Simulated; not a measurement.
# Neighbours in KCl, shell by shell

KCl (space group P6₃/mmc, No. 194); a = 5.300 Å and c = 6.185 Å. Cell and atoms were relaxed with PBEsol.

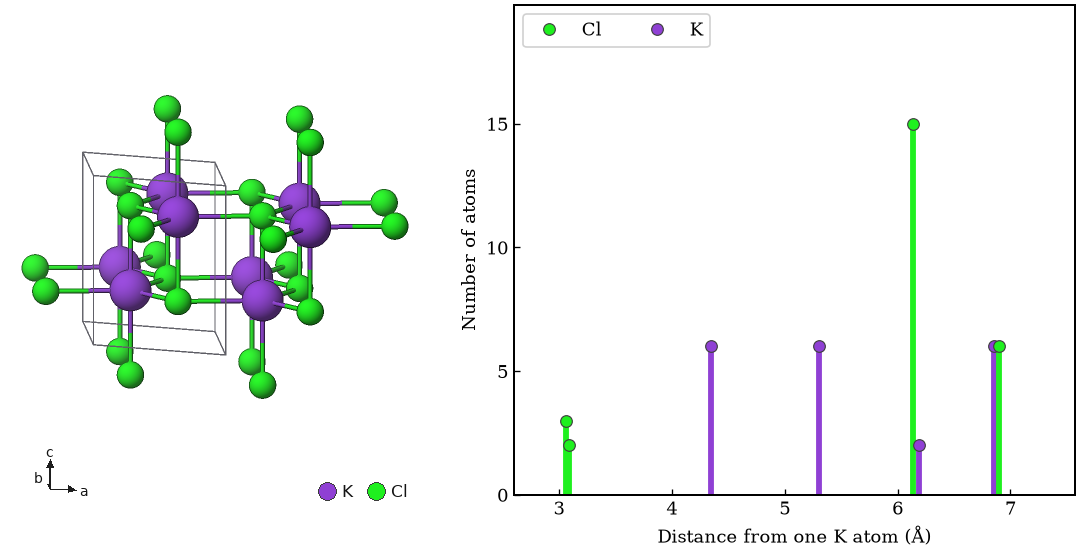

Counting outward from one K, the atoms come in shells: 3 Cl at 3.06 Å, 2 Cl at 3.09 Å, 6 K at 4.35 Å and 6 K at 5.30 Å. These are the distances at which a pair distribution function of the crystal peaks. The nearest other K atoms lie 4.35 Å away, 1.42 times as far as the first shell.

| distance (Å) | element | atoms |
| --- | --- | --- |
| 3.060 | Cl | 3 |
| 3.093 | Cl | 2 |
| 4.351 | K | 6 |
| 5.300 | K | 6 |
| 6.133 | Cl | 15 |
| 6.185 | K | 2 |
| 6.857 | K | 6 |
| 6.901 | Cl | 6 |

This arrangement was built for the calculation; it isn't taken from a measured crystal.

The run (cell relaxation, PBEsol, KCl, 4 atoms, k-mesh 6×6×4, cutoff 420 eV) took 1.8 s on 4 threads of Intel Xeon Platinum 8488C (Sapphire Rapids), shared host.
